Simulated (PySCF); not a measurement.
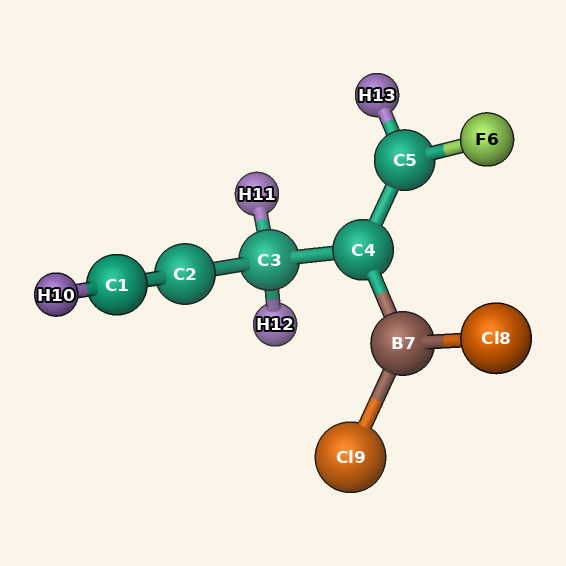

The computed structure is the end point of a GFN2-xTB optimisation. No frequency run is at hand to confirm it as a minimum. Electric field gradients from the ground-state density, PBE0/pcSseg-1 (PySCF 2.14.0), non-relativistic apart from any core potentials.

Give the largest field-gradient component, the quadrupole coupling constant and the asymmetry for 11B at B7 (Q = 40.59 mb), 35Cl at Cl8 (Q = −81.7 mb), 35Cl at Cl9 (Q = −81.7 mb).

```tsv
atom	V_zz (a.u.)	e²qQ/h (MHz)	η
B7	0.331	3.16	0.63
Cl8	2.124	−40.8	0.73
Cl9	2.067	−39.7	0.67
```

The geometry is semi-empirical. Around B such bond lengths and angles can be off by a tenth of an ångström or more and by several degrees, and values that hang on the shape move with them.

Run time: the PBE0/pcSseg-1 NMR shielding run behind this (13 atoms in its input) took 28 s of wall time on one thread of Arm Neoverse V2, with a peak memory of 0.79 GiB. The host was shared, so the time is rough.
